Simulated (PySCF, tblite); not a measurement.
# C₃H₄O₂: tautomers

Wanted: tautomers for C₃H₄O₂ (`O=C[C@H]1CO1`).

Programs: tblite 0.8.0 and PySCF 2.14.0, with routines of our own; each step states its level. All values are computed. Atoms count from 0.

## 1. The starting structure

9 atoms, charge 0, multiplicity 1; geometry from: start built from the parent or by distance geometry.

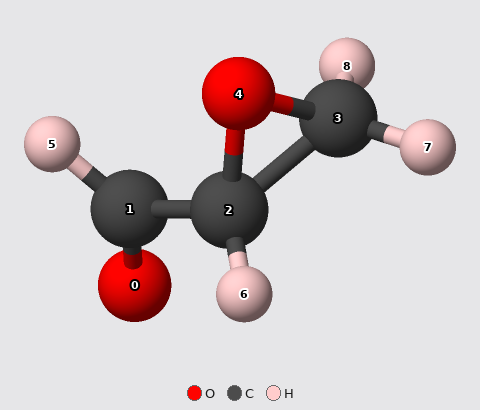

The starting geometry (oxygen red, carbon dark grey, hydrogen pink).

## 2. Optimising the geometry with GFN2-xTB

The job: settings as JSON, then the geometry in Å.

```
{"job": {"kind": "relax", "xc": "GFN2-xTB", "basis": "xTB"}, "charge": 0, "multiplicity": 1}
O      2.152100     0.350000     0.594100
C      1.297300     0.284200    -0.322400
C      0.096700    -0.524900    -0.121600
C     -1.179500     0.149200     0.364500
O     -0.997600    -0.158800    -0.996400
H      1.432800     0.776900    -1.279700
H      0.225000    -1.563200     0.075600
H     -1.871000    -0.466100     0.940900
H     -1.128600     1.164600     0.694600
```

Command:

```console
OMP_NUM_THREADS=1 python redox_run.py task.json out
```

One launch serves the whole session: the jobs run in the order shown.

Standard output:

```text
step      E/eV     max force
  0    -449.49437    4.562
  1    -449.58113    5.487
  2    -449.72963    1.220
  3    -449.74545    0.384
  4    -449.75281    0.331
  5    -449.75827    0.311
  6    -449.76107    0.134
  7    -449.76244    0.116
  8    -449.76453    0.190
  9    -449.76651    0.225
 10    -449.76851    0.168
 11    -449.77073    0.141
 12    -449.77417    0.186
 13    -449.78000    0.256
 14    -449.78877    0.334
 15    -449.79804    0.312
 16    -449.80893    0.299
 17    -449.81593    0.699
 18    -449.82720    0.318
 19    -449.83490    0.282
 20    -449.84367    0.286
 21    -449.84600    0.280
 22    -449.85092    0.300
 23    -449.85258    0.200
 24    -449.85387    0.179
 25    -449.85463    0.230
 26    -449.85547    0.133
 27    -449.85702    0.120
 28    -449.85772    0.130
 29    -449.85845    0.099
 30    -449.85885    0.065
 31    -449.85925    0.055
 32    -449.85952    0.045
 33    -449.85968    0.055
 34    -449.85978    0.042
 35    -449.85987    0.034
 36    -449.85996    0.030
 37    -449.86005    0.021
 38    -449.86010    0.019
 39    -449.86012    0.017
 40    -449.86013    0.014
 41    -449.86015    0.015
 42    -449.86016    0.009
```

Along the way: (not every step is listed)

```csv
step,energy from step 0 (eV),largest force (eV/Å)
0,0.0000,4.5616
1,-0.0868,5.4868
2,-0.2353,1.2197
3,-0.2511,0.3845
4,-0.2584,0.3309
5,-0.2639,0.3107
6,-0.2667,0.1344
7,-0.2681,0.1160
8,-0.2702,0.1897
10,-0.2741,0.1684
12,-0.2798,0.1855
14,-0.2944,0.3339
16,-0.3146,0.2990
18,-0.3328,0.3177
20,-0.3493,0.2859
22,-0.3565,0.3002
24,-0.3595,0.1788
26,-0.3611,0.1329
28,-0.3633,0.1302
30,-0.3645,0.0651
32,-0.3651,0.0451
34,-0.3654,0.0418
36,-0.3656,0.0300
37,-0.3657,0.0210
38,-0.3657,0.0193
39,-0.3657,0.0170
40,-0.3658,0.0138
41,-0.3658,0.0154
42,-0.3658,0.0092
```

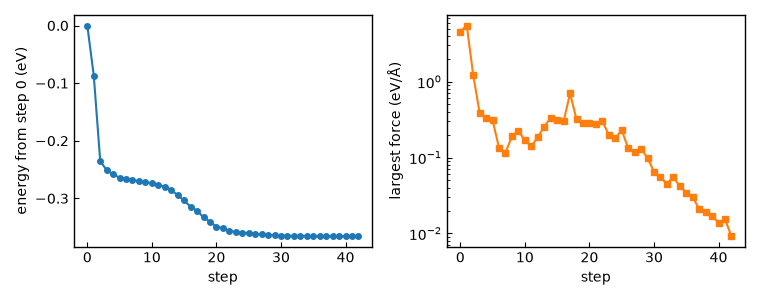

Energy and largest force along the relaxation.

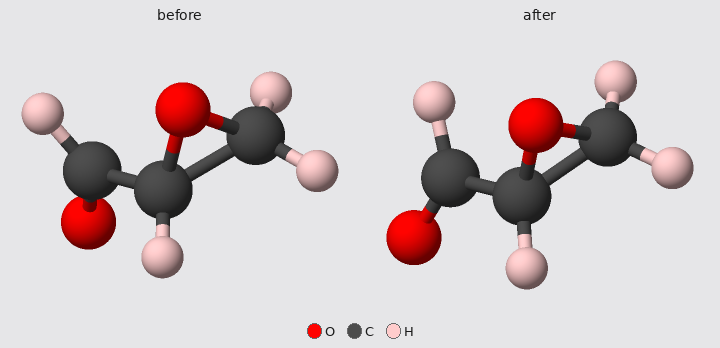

Before and after, at one scale.

Close pairs (by a distance rule), those that changed most:

| bond | before (Å) | after (Å) | change (Å) |
| --- | --- | --- | --- |
| O0–C1 | 1.255 | 1.198 | -0.057 |
| C2–O4 | 1.448 | 1.398 | -0.050 |
| C2–C3 | 1.523 | 1.477 | -0.046 |
| C1–C2 | 1.462 | 1.486 | +0.024 |
| C2–H6 | 1.065 | 1.087 | +0.022 |
| C1–H5 | 1.085 | 1.106 | +0.021 |
| C3–O4 | 1.407 | 1.386 | -0.021 |
| C3–H8 | 1.069 | 1.085 | +0.016 |

The end geometry stands in the next job.

## 3. Vibrational analysis with GFN2-xTB

The job: settings as JSON, then the geometry in Å.

```
{"job": {"kind": "ir", "xc": "GFN2-xTB", "basis": "xTB"}, "charge": 0, "multiplicity": 1}
O      2.388540     0.011616     0.226552
C      1.319687     0.278535    -0.242920
C      0.092856    -0.540871    -0.063889
C     -1.165452     0.145754     0.293822
O     -0.940902    -0.342386    -0.984266
H      1.149069     1.181779    -0.858781
H      0.243759    -1.559972     0.282830
H     -1.892606    -0.387762     0.895467
H     -1.167828     1.225294     0.400826
```

Standard output:

```text
mode    cm-1     km/mol
  1     125.4     16.27
  2     299.7     22.21
  3     324.9      7.10
  4     516.6      1.93
  5     847.9     24.19
  6     911.1      8.83
  7     981.7     14.17
  8    1007.5     37.84
  9    1031.0      3.17
 10    1077.5     13.05
 11    1109.5      2.91
 12    1118.6     28.96
 13    1223.6     13.25
 14    1329.0     15.38
 15    1397.3     16.03
 16    1474.0     16.24
 17    1792.1    304.94
 18    2788.2     83.01
 19    3009.0     11.67
 20    3031.4     17.64
 21    3040.7     24.85
ZPE 170.088  H(298)-E 185.384  G(298)-E 97.098 kJ/mol  S 296.11 J/(mol K)
```

The strongest bands and the atoms that carry them (share of the mass-weighted mode):

| cm⁻¹ | km/mol | atoms |
| --- | --- | --- |
| 300 | 22.2 | C2 28 %, C1 18 %, O0 16 %, O4 13 % |
| 848 | 24.2 | H7 32 %, H8 24 %, C1 15 %, H6 10 % |
| 1008 | 37.8 | C3 30 %, O4 25 %, C2 18 %, H6 15 % |
| 1119 | 29.0 | H8 19 %, C2 18 %, H7 17 %, H6 15 % |
| 1792 | 304.9 | C1 59 %, O0 39 % |
| 2788 | 83.0 | H5 94 % |
| 3031 | 17.6 | H8 70 %, H7 24 % |
| 3041 | 24.9 | H7 68 %, H8 19 % |

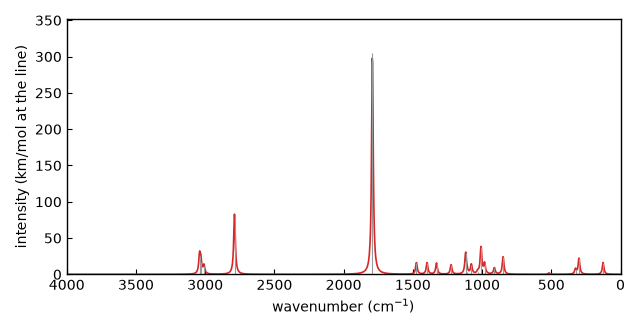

The infrared spectrum from these modes, unscaled. Lines are broadened to a width of 14 cm⁻¹ (Lorentzian).

## 4. Relaxing the molecule at BP86-D3(BJ)/def2-SVP

The job, as its differences from that of step 3:

```diff
@@ -1,2 +1,2 @@
-{"job": {"kind": "ir", "xc": "GFN2-xTB", "basis": "xTB"}, "charge": 0, "multiplicity": 1}
+{"job": {"xc": "BP86", "basis": "def2-SVP", "d3": "d3bj", "grid": 1, "kind": "geom"}, "charge": 0, "multiplicity": 1}
 O      2.388540     0.011616     0.226552
```

Standard output:

```text
step   0  E = -266.91797235  max force = 0.034527
step   1  E = -266.92165159  max force = 0.003407
step   2  E = -266.92169273  max force = 0.000511
step   3  E = -266.92170625  max force = 0.001366
step   4  E = -266.92170267  max force = 0.001656
step   5  E = -266.92170871  max force = 0.000718
step   6  E = -266.92171671  max force = 0.000713
step   7  E = -266.92172538  max force = 0.001399
step   8  E = -266.92175642  max force = 0.001855
step   9  E = -266.92177896  max force = 0.001371
step  10  E = -266.92178306  max force = 0.000631
step  11  E = -266.92178618  max force = 0.000150
optimisation converged
```

It took 51 s on 1 thread of Arm Neoverse N1, shared host.

The steps of the relaxation:

| step | energy from step 0 (eV) | largest force component (eV/Å) |
| --- | --- | --- |
| 0 | 0.0000 | 1.7755 |
| 1 | -0.1001 | 0.1752 |
| 2 | -0.1012 | 0.0263 |
| 3 | -0.1016 | 0.0702 |
| 4 | -0.1015 | 0.0852 |
| 5 | -0.1017 | 0.0369 |
| 6 | -0.1019 | 0.0367 |
| 7 | -0.1021 | 0.0719 |
| 8 | -0.1030 | 0.0954 |
| 9 | -0.1036 | 0.0705 |
| 10 | -0.1037 | 0.0324 |
| 11 | -0.1038 | 0.0077 |

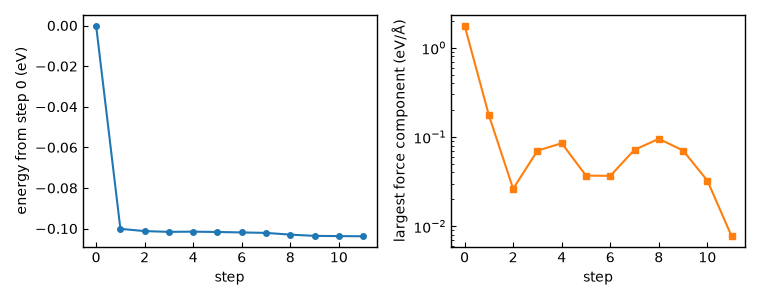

Energy and force, step by step.

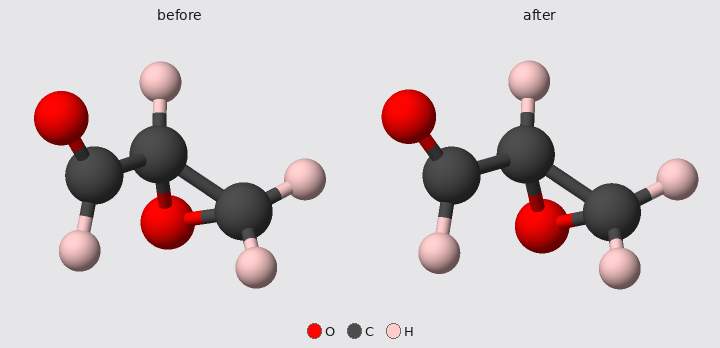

The geometry before (left) and after (right).

Distances of close pairs at the start and the end, largest changes first:

```
 bond  before (Å)  after (Å)  change (Å)
C2–O4       1.398      1.438      +0.040
C3–O4       1.386      1.417      +0.031
C1–H5       1.106      1.135      +0.029
C3–H8       1.085      1.108      +0.024
C3–H7       1.084      1.107      +0.023
C2–H6       1.087      1.107      +0.020
O0–C1       1.198      1.215      +0.017
C1–C2       1.486      1.500      +0.014
```

The next job starts from the end point, and lists it.

| at the end point | value |
| --- | --- |
| point group (found at 0.08 Å tolerance) | C1 |
| rotational constants (GHz, main isotopes) | 18.173, 3.209, 3.083 |
| dipole moment (D) | 2.36 |

## 5. Harmonic vibrations (C3H4O2): BP86-D3(BJ)/def2-SVP

The job: settings as JSON, then the geometry in Å.

```
{"job": {"xc": "BP86", "basis": "def2-SVP", "d3": "d3bj", "grid": 2, "kind": "hessian"}, "charge": 0, "multiplicity": 1}
O      2.426955    -0.182963    -0.057137
C      1.314834     0.182673    -0.382242
C      0.054168    -0.555950    -0.043892
C     -1.127497     0.235121     0.403452
O     -1.063002    -0.292959    -0.910225
H      1.126749     1.132868    -0.974091
H      0.179104    -1.597202     0.311063
H     -1.840397    -0.249231     1.098635
H     -1.049254     1.337391     0.489917
```

Standard output:

```text
coarse grid: 7912 points
cycle   1  E = -266.6730993304  dE =  6.922e-01  |g| = 9.465e-01  |ddm| = 3.238e+00
cycle   2  E = -265.3752424673  dE =  1.298e+00  |g| = 2.604e+00  |ddm| = 5.027e+00
cycle   3  E = -266.8343717079  dE = -1.459e+00  |g| = 2.679e-01  |ddm| = 4.324e+00
cycle   4  E = -266.8379883106  dE = -3.617e-03  |g| = 2.602e-01  |ddm| = 5.315e-01
cycle   5  E = -266.8509653151  dE = -1.298e-02  |g| = 5.531e-02  |ddm| = 2.529e-01
cycle   6  E = -266.8516509385  dE = -6.856e-04  |g| = 1.207e-02  |ddm| = 6.109e-02
cycle   7  E = -266.8516825240  dE = -3.159e-05  |g| = 2.948e-03  |ddm| = 1.258e-02
cycle   8  E = -266.8516846409  dE = -2.117e-06  |g| = 7.980e-04  |ddm| = 4.772e-03
final grid: 77528 points
cycle   9  E = -266.9217419571  dE = -1.415e-05  |g| = 9.677e-03  |ddm| = 2.588e-02
cycle  10  E = -266.9216275430  dE =  1.144e-04  |g| = 2.590e-02  |ddm| = 2.961e-02
cycle  11  E = -266.9217576372  dE = -1.301e-04  |g| = 2.676e-03  |ddm| = 2.448e-02
cycle  12  E = -266.9217589749  dE = -1.338e-06  |g| = 5.845e-04  |ddm| = 2.814e-03
cycle  13  E = -266.9217590490  dE = -7.412e-08  |g| = 9.543e-05  |ddm| = 6.320e-04
cycle  14  E = -266.9217590510  dE = -2.028e-09  |g| = 3.845e-05  |ddm| = 1.671e-04
cycle  15  E = -266.9217590514  dE = -3.994e-10  |g| = 7.351e-06  |ddm| = 5.041e-05
cycle  16  E = -266.9217590514  dE = -1.160e-11  |g| = 1.581e-06  |ddm| = 1.164e-05
converged SCF energy = -266.9217590514

mode    cm-1
  1     132.5
  2     292.5
  3     334.3
  4     497.8
  5     830.7
  6     836.9
  7     886.4
  8     973.8
  9    1042.6
 10    1091.6
 11    1106.8
 12    1122.3
 13    1205.8
 14    1295.8
 15    1373.8
 16    1458.1
 17    1784.0
 18    2771.1
 19    2988.9
 20    3052.7
 21    3086.8
ZPE 168.466  H(298)-E 183.874  G(298)-E 95.379 kJ/mol  S 296.82 J/(mol K)
```

Run time: 83 s. Hardware: 1 thread of Arm Neoverse N1, shared host; peak memory 1.3 GiB.

Zero-point energy 168.47 kJ/mol (xTB gave 170.09).

## 6. Single point (C₃H₄O₂): wB97X-D3(BJ)/def2-TZVP

Geometry: BP86-D3(BJ)/def2-SVP.

The job, as its differences from that of step 5:

```diff
@@ -1,2 +1,2 @@
-{"job": {"xc": "BP86", "basis": "def2-SVP", "d3": "d3bj", "grid": 2, "kind": "hessian"}, "charge": 0, "multiplicity": 1}
+{"job": {"kind": "sp", "xc": "wB97X", "basis": "def2-TZVP", "d3": "d3bj", "grid": 2}, "charge": 0, "multiplicity": 1}
 O      2.426955    -0.182963    -0.057137
```

Standard output:

```text
coarse grid: 7912 points
cycle   1  E = -267.0946526008  dE =  9.453e-01  |g| = 9.964e-01  |ddm| = 2.277e+00
cycle   2  E = -266.9172502993  dE =  1.774e-01  |g| = 1.477e+00  |ddm| = 1.659e+00
cycle   3  E = -267.2967615219  dE = -3.795e-01  |g| = 7.734e-02  |ddm| = 1.033e+00
cycle   4  E = -267.2974791748  dE = -7.177e-04  |g| = 6.456e-02  |ddm| = 7.941e-02
cycle   5  E = -267.2981956907  dE = -7.165e-04  |g| = 1.239e-02  |ddm| = 5.057e-02
cycle   6  E = -267.2982465642  dE = -5.087e-05  |g| = 4.375e-03  |ddm| = 1.816e-02
cycle   7  E = -267.2982540114  dE = -7.447e-06  |g| = 1.492e-03  |ddm| = 9.735e-03
final grid: 77528 points
cycle   8  E = -267.2947352315  dE = -3.411e-05  |g| = 6.920e-03  |ddm| = 3.033e-02
cycle   9  E = -267.2947301261  dE =  5.105e-06  |g| = 8.912e-03  |ddm| = 7.317e-03
cycle  10  E = -267.2947429623  dE = -1.284e-05  |g| = 3.695e-04  |ddm| = 4.761e-03
cycle  11  E = -267.2947429915  dE = -2.916e-08  |g| = 3.355e-04  |ddm| = 5.534e-04
cycle  12  E = -267.2947430126  dE = -2.115e-08  |g| = 6.139e-05  |ddm| = 3.617e-04
cycle  13  E = -267.2947430153  dE = -2.672e-09  |g| = 2.350e-05  |ddm| = 1.787e-04
converged SCF energy = -267.2947430153
```

Wall time 10 s (1 thread of Arm Neoverse N1, shared host); peak memory 0.64 GiB.

## 7. Single point (C₃H₄O₂): wB97X-D3(BJ)/def2-TZVP in diethylether

Geometry: BP86-D3(BJ)/def2-SVP.

The job, as its differences from that of step 6:

```diff
@@ -1,2 +1,2 @@
-{"job": {"kind": "sp", "xc": "wB97X", "basis": "def2-TZVP", "d3": "d3bj", "grid": 2}, "charge": 0, "multiplicity": 1}
+{"job": {"kind": "sp", "xc": "wB97X", "basis": "def2-TZVP", "d3": "d3bj", "grid": 2, "solvent": "diethylether"}, "charge": 0, "multiplicity": 1}
 O      2.426955    -0.182963    -0.057137
```

Standard output:

```text
final grid: 77528 points
cycle   1  E = -267.3017113567  dE = -6.053e-04  |g| = 2.973e-02  |ddm| = 1.366e-01
cycle   2  E = -267.3016720955  dE =  3.926e-05  |g| = 3.660e-02  |ddm| = 4.167e-02
cycle   3  E = -267.3018950388  dE = -2.229e-04  |g| = 2.840e-03  |ddm| = 1.980e-02
cycle   4  E = -267.3018992113  dE = -4.172e-06  |g| = 1.498e-03  |ddm| = 9.654e-03
cycle   5  E = -267.3018997792  dE = -5.679e-07  |g| = 4.702e-04  |ddm| = 2.169e-03
cycle   6  E = -267.3018998401  dE = -6.095e-08  |g| = 1.496e-04  |ddm| = 1.231e-03
cycle   7  E = -267.3018998485  dE = -8.328e-09  |g| = 5.579e-05  |ddm| = 4.198e-04
converged SCF energy = -267.3018998485
```

Wall time 9 s (1 thread of Arm Neoverse N1, shared host); peak memory 0.67 GiB.

## 8. Single point (C₃H₄O₂): wB97X-D3(BJ)/def2-TZVP in acetonitrile

Geometry: BP86-D3(BJ)/def2-SVP.

The job, as its differences from that of step 7:

```diff
@@ -1,2 +1,2 @@
-{"job": {"kind": "sp", "xc": "wB97X", "basis": "def2-TZVP", "d3": "d3bj", "grid": 2, "solvent": "diethylether"}, "charge": 0, "multiplicity": 1}
+{"job": {"kind": "sp", "xc": "wB97X", "basis": "def2-TZVP", "d3": "d3bj", "grid": 2, "solvent": "acetonitrile"}, "charge": 0, "multiplicity": 1}
 O      2.426955    -0.182963    -0.057137
```

Standard output:

```text
final grid: 77528 points
cycle   1  E = -267.3046335462  dE = -1.192e-03  |g| = 3.998e-02  |ddm| = 1.865e-01
cycle   2  E = -267.3046080651  dE =  2.548e-05  |g| = 4.763e-02  |ddm| = 5.887e-02
cycle   3  E = -267.3049880710  dE = -3.800e-04  |g| = 4.471e-03  |ddm| = 2.605e-02
cycle   4  E = -267.3049995512  dE = -1.148e-05  |g| = 2.009e-03  |ddm| = 1.631e-02
cycle   5  E = -267.3050005938  dE = -1.043e-06  |g| = 6.589e-04  |ddm| = 2.935e-03
cycle   6  E = -267.3050007193  dE = -1.255e-07  |g| = 1.991e-04  |ddm| = 1.699e-03
cycle   7  E = -267.3050007361  dE = -1.684e-08  |g| = 8.169e-05  |ddm| = 6.196e-04
cycle   8  E = -267.3050007392  dE = -3.130e-09  |g| = 1.295e-05  |ddm| = 3.481e-04
converged SCF energy = -267.3050007392
```

Run time: 9.8 s. Hardware: 1 thread of Arm Neoverse N1, shared host; peak memory 0.67 GiB.

## 9. Single point (C₃H₄O₂): wB97X-D3(BJ)/def2-TZVP in water

Geometry: BP86-D3(BJ)/def2-SVP.

The job, as its differences from that of step 8:

```diff
@@ -1,2 +1,2 @@
-{"job": {"kind": "sp", "xc": "wB97X", "basis": "def2-TZVP", "d3": "d3bj", "grid": 2, "solvent": "acetonitrile"}, "charge": 0, "multiplicity": 1}
+{"job": {"kind": "sp", "xc": "wB97X", "basis": "def2-TZVP", "d3": "d3bj", "grid": 2, "solvent": "water"}, "charge": 0, "multiplicity": 1}
 O      2.426955    -0.182963    -0.057137
```

Standard output:

```text
final grid: 77528 points
cycle   1  E = -267.3048757517  dE = -1.249e-03  |g| = 4.079e-02  |ddm| = 1.904e-01
cycle   2  E = -267.3048532877  dE =  2.246e-05  |g| = 4.846e-02  |ddm| = 6.037e-02
cycle   3  E = -267.3052468896  dE = -3.936e-04  |g| = 4.620e-03  |ddm| = 2.654e-02
cycle   4  E = -267.3052592453  dE = -1.236e-05  |g| = 2.049e-03  |ddm| = 1.696e-02
cycle   5  E = -267.3052603313  dE = -1.086e-06  |g| = 6.748e-04  |ddm| = 2.998e-03
cycle   6  E = -267.3052604635  dE = -1.322e-07  |g| = 2.030e-04  |ddm| = 1.738e-03
cycle   7  E = -267.3052604812  dE = -1.774e-08  |g| = 8.393e-05  |ddm| = 6.373e-04
cycle   8  E = -267.3052604845  dE = -3.307e-09  |g| = 1.338e-05  |ddm| = 3.550e-04
converged SCF energy = -267.3052604845
```

Wall time 9.9 s (1 thread of Arm Neoverse N1, shared host); peak memory 0.67 GiB.

## 10. Geometry optimisation with GFN2-xTB

This step treats C₃H₄O₂, `O/C=C1\CO1`.

The job: settings as JSON, then the geometry in Å.

```
{"job": {"kind": "relax", "xc": "GFN2-xTB", "basis": "xTB"}, "charge": 0, "multiplicity": 1}
O      1.677400    -0.382000     0.882100
C      0.999800    -0.104900    -0.309300
C     -0.269300     0.083900    -0.340700
C     -1.563000     0.222200     0.190400
O     -1.218900     0.354800    -1.237500
H      2.596400    -0.493600     0.680200
H      1.650400    -0.083400    -1.168800
H     -1.784100     1.121000     0.755900
H     -2.061500    -0.705900     0.497300
```

Standard output:

```text
step      E/eV     max force
  0    -449.25198    2.611
  1    -449.33859    1.571
  2    -449.37367    1.253
  3    -449.39674    0.549
  4    -449.40592    0.374
  5    -449.41548    0.275
  6    -449.41865    0.204
  7    -449.42103    0.157
  8    -449.42202    0.106
  9    -449.42273    0.075
 10    -449.42306    0.054
 11    -449.42326    0.050
 12    -449.42347    0.068
 13    -449.42378    0.079
 14    -449.42415    0.069
 15    -449.42449    0.048
 16    -449.42480    0.056
 17    -449.42512    0.070
 18    -449.42545    0.070
 19    -449.42565    0.041
 20    -449.42572    0.018
 21    -449.42575    0.018
 22    -449.42578    0.022
 23    -449.42581    0.019
 24    -449.42583    0.009
```

Step by step:

```
step  energy from step 0 (eV)  largest force (eV/Å)
   0                   0.0000                2.6108
   1                  -0.0866                1.5708
   2                  -0.1217                1.2527
   3                  -0.1448                0.5487
   4                  -0.1539                0.3740
   5                  -0.1635                0.2753
   6                  -0.1667                0.2043
   7                  -0.1690                0.1570
   8                  -0.1700                0.1064
   9                  -0.1707                0.0755
  10                  -0.1711                0.0541
  11                  -0.1713                0.0500
  12                  -0.1715                0.0683
  13                  -0.1718                0.0795
  14                  -0.1722                0.0687
  15                  -0.1725                0.0475
  16                  -0.1728                0.0560
  17                  -0.1731                0.0698
  18                  -0.1735                0.0700
  19                  -0.1737                0.0411
  20                  -0.1737                0.0184
  21                  -0.1738                0.0179
  22                  -0.1738                0.0220
  23                  -0.1738                0.0192
  24                  -0.1739                0.0092
```

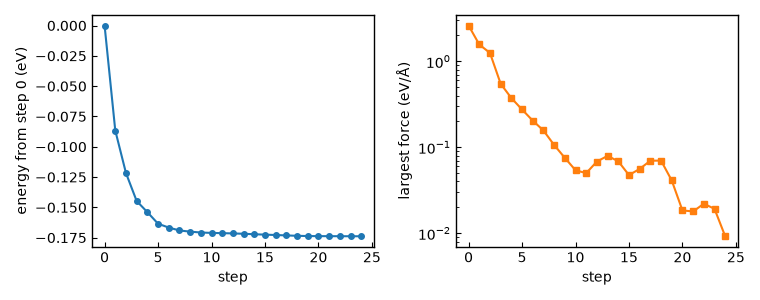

Energy and largest force along the relaxation.

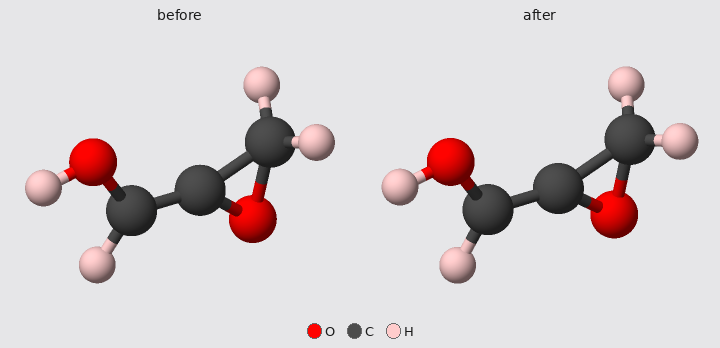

Before and after, at one scale.

Distances of close pairs at the start and the end, largest changes first:

| bond | before (Å) | after (Å) | change (Å) |
| --- | --- | --- | --- |
| C3–O4 | 1.475 | 1.431 | -0.044 |
| C2–C3 | 1.405 | 1.437 | +0.031 |
| C1–C2 | 1.283 | 1.310 | +0.027 |
| O0–C1 | 1.398 | 1.376 | -0.022 |
| C2–O4 | 1.334 | 1.354 | +0.020 |
| C3–H8 | 1.097 | 1.083 | -0.014 |
| O0–H5 | 0.948 | 0.961 | +0.014 |
| C1–H6 | 1.078 | 1.081 | +0.003 |

The end geometry stands in the next job.

(Continued in part 2 of 2.)
